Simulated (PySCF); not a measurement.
## Electronic structure of C$_{4}$N$_{4}$O$_{4}$Si (Si(NCO)4) in real space

The calculation's input:

```
{"job": {"kind": "nmr", "xc": "PBE0", "basis": "pcSseg-1"}, "charge": 0, "multiplicity": 1}
Si     0.002905    -0.011658     0.004826
N      0.039178     0.219237     1.681734
C      0.079499     0.352834     2.872237
O      0.116046     0.485579     4.027499
N      1.584020    -0.107758    -0.593269
C      2.698100    -0.129868    -1.034969
O      3.779601    -0.154949    -1.462797
N     -0.794171     1.292616    -0.722590
C     -1.328325     2.215813    -1.269407
O     -1.849250     3.112419    -1.796511
N     -0.818738    -1.448996    -0.347545
C     -1.439716    -2.451390    -0.562937
O     -2.038520    -3.425990    -0.774080
```

Launched as:

```sh
OMP_NUM_THREADS=2 python probes_run.py task.json out
```

Geometry: PBE0-D3(BJ)/def2-SVP.

The calculation used PBE0/pcSseg-1, SCF density, gas phase, non-relativistic in PySCF.

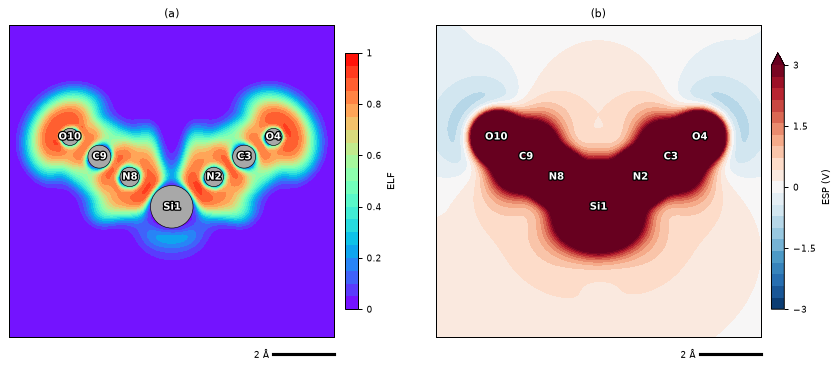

Figure 1. (a) electron localisation function; (b) electrostatic potential on the plane of atoms N2, Si1 and N8. Grey discs cover the atomic cores in the ELF map.

> Interpret the plot.

- The plane passes through Si, N, C and O nuclei.
- C–O (1.16 Å): the ELF peaks at about 0.85 between the atoms (a short, multiple covalent bond).
- C–N (1.20 Å): the ELF peaks at about 0.85 between the atoms: a short, multiple covalent bond.
- Si–N (1.69 Å): the ELF peaks at about 0.90 between the atoms, as expected for a shared but strongly polarised pair.
- The ELF also peaks beside O10 and O4, away from the bonds: lone-pair regions.
- In this plane, outside the dense part of the molecule, the potential is most negative (−0.8 V) near O4.

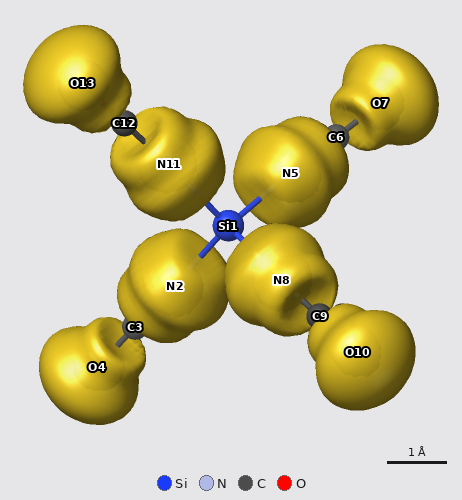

Figure 2. Isosurface of the electron localisation function at 0.75 (yellow), seen from one side. Only the valence region is drawn (cores and ρ < 0.01 e/Å³ removed).

> What do the ELF domains correspond to?

At this value the surface marks out four regions on N in which the atom's valence shell and bonds are merged and four regions on O in which the atom's valence shell and bonds are merged.

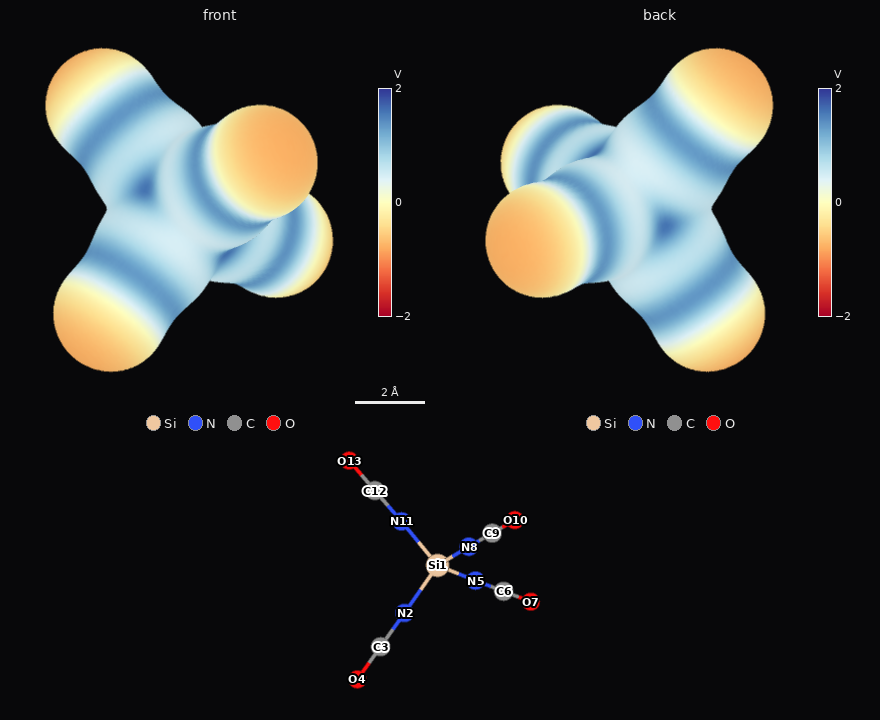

Figure 3. The electrostatic potential painted on the density surface at 0.002 e/bohr³, seen from the front and from behind; red is negative and blue positive. The bare structure is drawn below in the same view.

> Which sites attract a positive test charge, and which a negative one?

A positive charge is drawn to the negative regions and a negative charge to the positive ones. The most negative region (about −0.8 V) lies over O4, O7, O10 and O13, the most positive (about +1.5 V) over Si1.

> How polar is the molecule by this calculation?

Its dipole moment is zero.

Timing: the PBE0/pcSseg-1 NMR shielding run behind this (13 atoms in its input) took 57 s of wall time on 2 threads of Intel Xeon Platinum 8259CL, with a peak memory of 2.1 GiB. The host was shared with other jobs, which can slow a run.
